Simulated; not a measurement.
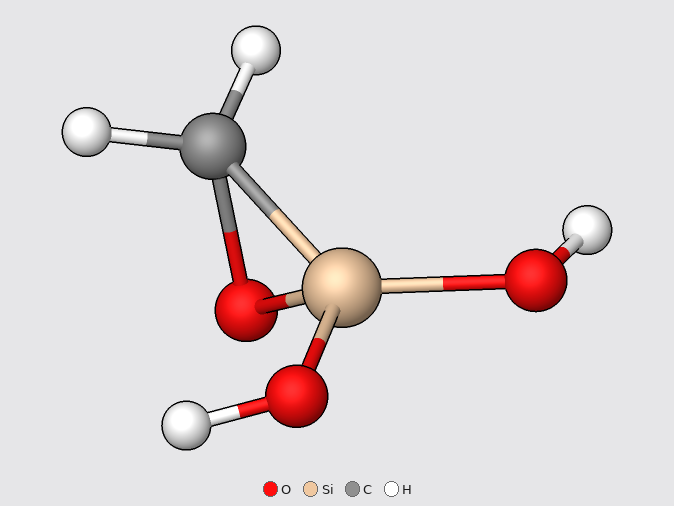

Harmonic vibrations computed with RKS PBE0-D4/def2-TZVP at a stationary point of the same level.

> How many imaginary frequencies does it have?

A minimum: no imaginary frequency, and the lowest mode lies at 128 cm⁻¹.

> List the wavenumbers.

21 modes: 128, 249, 298, 303, 332, 359, 648, 728, 766, 803, 853, 867, 1028, 1090, 1095, 1156, 1469, 3096, 3168, 3930, 3931 cm⁻¹.

Timing: the PBE0-D4/def2-TZVP vibrational analysis behind this (9 atoms in its input) took 3 min of wall time on 2 threads of Arm Neoverse V1. The host was shared, and the program was a development build.
